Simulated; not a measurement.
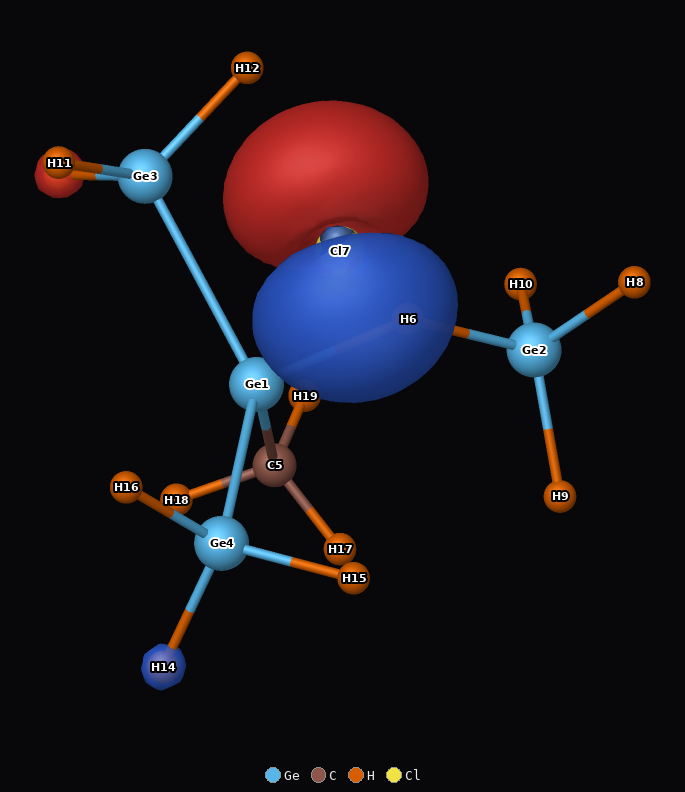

Figure. CH13Ge4···Cl. The HOMO−1 at ±0.15 Å⁻³ᐟ² (blue and red are the two phases), seen at a tilt.

A transition-state structure; geometry: PBE0-D4/def2-TZVP.

Computed with an electronic-structure code, RKS PBE0-D4/def2-TZVPP.

```xyz
19

Ge   -0.3431   -0.0611   -0.3133
Ge    1.9990   -0.1144    1.3737
Ge   -0.2584    1.8208   -1.8353
Ge   -2.2723   -0.5772    1.0560
C     0.5147   -1.6775   -1.0627
H     0.6090    0.7514    1.0100
Cl   -0.6294    2.2625    1.4092
H     2.4708    0.8596    2.4534
H     1.6747   -1.4995    1.9413
H     2.9749   -0.1988    0.1958
H    -1.5570    2.6160   -1.7170
H     0.9783    2.6604   -1.5072
H    -0.1122    1.2603   -3.2712
H    -2.8126   -1.9579    0.6112
H    -1.8230   -0.6721    2.5159
H    -3.3395    0.4935    0.8384
H     0.6493   -2.4670   -0.3234
H    -0.1871   -2.0388   -1.8220
H     1.4639   -1.4599   -1.5527
```

**Where does this orbital lie, and at what energy?**

It lies mainly on Cl7 (about 80 %); largely a lone pair of Cl7. Its energy is −6.89 eV.

Cost: the PBE0-D4/def2-TZVPP run behind this (19 atoms in its input) took 7 s (wall time) on one NVIDIA H100 GPU, with 5 threads of AMD EPYC 7R13. The host and GPU were shared, and the program was a development build.
